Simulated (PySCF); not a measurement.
```json
{"atom": "C", "x (Å)": "4.7693", "y (Å)": "-0.2998", "z (Å)": "-0.7992"}
{"atom": "C", "x (Å)": "3.3945", "y (Å)": "-0.6829", "z (Å)": "-0.2760"}
{"atom": "C", "x (Å)": "2.2644", "y (Å)": "0.1168", "z (Å)": "-0.9083"}
{"atom": "C", "x (Å)": "0.8821", "y (Å)": "-0.2685", "z (Å)": "-0.3939"}
{"atom": "C", "x (Å)": "0.6206", "y (Å)": "-0.0090", "z (Å)": "1.1001"}
{"atom": "B", "x (Å)": "-0.9648", "y (Å)": "0.3640", "z (Å)": "1.2471"}
{"atom": "N", "x (Å)": "-1.4740", "y (Å)": "0.2709", "z (Å)": "-0.3443"}
{"atom": "C", "x (Å)": "-2.0146", "y (Å)": "-1.0688", "z (Å)": "-0.6232"}
{"atom": "C", "x (Å)": "-2.4917", "y (Å)": "1.2788", "z (Å)": "-0.6591"}
{"atom": "C", "x (Å)": "-0.2220", "y (Å)": "0.4986", "z (Å)": "-1.1066"}
{"atom": "H", "x (Å)": "4.9859", "y (Å)": "0.7640", "z (Å)": "-0.6094"}
{"atom": "H", "x (Å)": "4.8445", "y (Å)": "-0.4602", "z (Å)": "-1.8872"}
{"atom": "H", "x (Å)": "5.5647", "y (Å)": "-0.8898", "z (Å)": "-0.3211"}
{"atom": "H", "x (Å)": "3.2155", "y (Å)": "-1.7589", "z (Å)": "-0.4509"}
{"atom": "H", "x (Å)": "3.3610", "y (Å)": "-0.5483", "z (Å)": "0.8179"}
{"atom": "H", "x (Å)": "2.3051", "y (Å)": "-0.0077", "z (Å)": "-2.0069"}
{"atom": "H", "x (Å)": "2.4290", "y (Å)": "1.1938", "z (Å)": "-0.7165"}
{"atom": "H", "x (Å)": "0.7454", "y (Å)": "-1.3443", "z (Å)": "-0.6100"}
{"atom": "H", "x (Å)": "0.9372", "y (Å)": "-0.8688", "z (Å)": "1.7107"}
{"atom": "H", "x (Å)": "1.2425", "y (Å)": "0.8442", "z (Å)": "1.4235"}
{"atom": "H", "x (Å)": "-1.6725", "y (Å)": "-0.4185", "z (Å)": "1.8725"}
{"atom": "H", "x (Å)": "-1.1759", "y (Å)": "1.5263", "z (Å)": "1.5793"}
{"atom": "H", "x (Å)": "-2.9310", "y (Å)": "-1.2104", "z (Å)": "-0.0382"}
{"atom": "H", "x (Å)": "-1.2928", "y (Å)": "-1.8322", "z (Å)": "-0.3140"}
{"atom": "H", "x (Å)": "-2.2350", "y (Å)": "-1.1800", "z (Å)": "-1.6981"}
{"atom": "H", "x (Å)": "-3.3626", "y (Å)": "1.1228", "z (Å)": "-0.0093"}
{"atom": "H", "x (Å)": "-2.8020", "y (Å)": "1.2045", "z (Å)": "-1.7146"}
{"atom": "H", "x (Å)": "-2.0842", "y (Å)": "2.2763", "z (Å)": "-0.4581"}
{"atom": "H", "x (Å)": "-0.0087", "y (Å)": "1.5779", "z (Å)": "-1.0537"}
{"atom": "H", "x (Å)": "-0.3614", "y (Å)": "0.2267", "z (Å)": "-2.1679"}
```

Geometry: PBE0-D3(BJ)/def2-SVP.

Computed with PySCF, PBE0/pcSseg-1, SCF density, gas phase, non-relativistic.

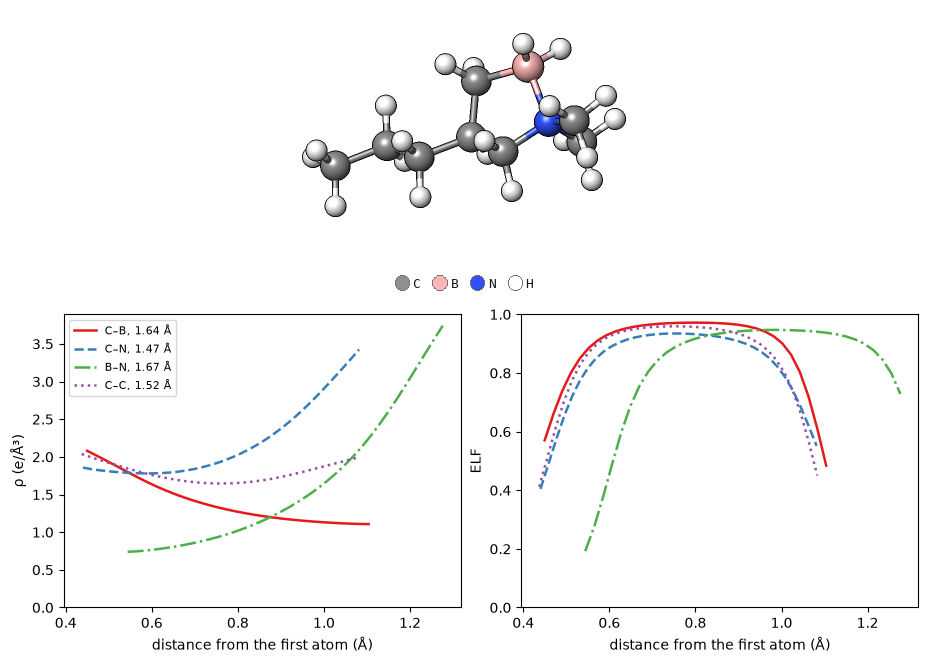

C$_{8}$H$_{20}$BN (SMILES CCC[C@H]1C[BH2-][N+](C)(C)C1). Total electron density and electron localisation function along straight lines between neighbouring atoms. The curves leave out the atomic cores. The structure is drawn too.

What kind of bonding do the profiles show?

C–B (1.64 Å): ρ at the midpoint is about 1.3 e/Å³; the ELF peaks at about 1 between the atoms: a covalent bond.
C–N (1.47 Å): ρ is about 1.9 e/Å³ halfway; the ELF peaks at about 0.95 between the atoms: a shared electron pair.
B–N (1.67 Å): ρ is about 1.1 e/Å³ halfway; the ELF peaks at about 0.95 between the atoms (a polar covalent bond).
C–C (1.52 Å): ρ at the midpoint is about 1.6 e/Å³; the ELF peaks at about 0.95 between the atoms; a covalent bond.

Cost: the PBE0/pcSseg-1 NMR shielding run behind this (30 atoms in its input) needed 70 s of wall time on one thread of Arm Neoverse V2, with a peak memory of 1.4 GiB. The host was shared with other jobs.
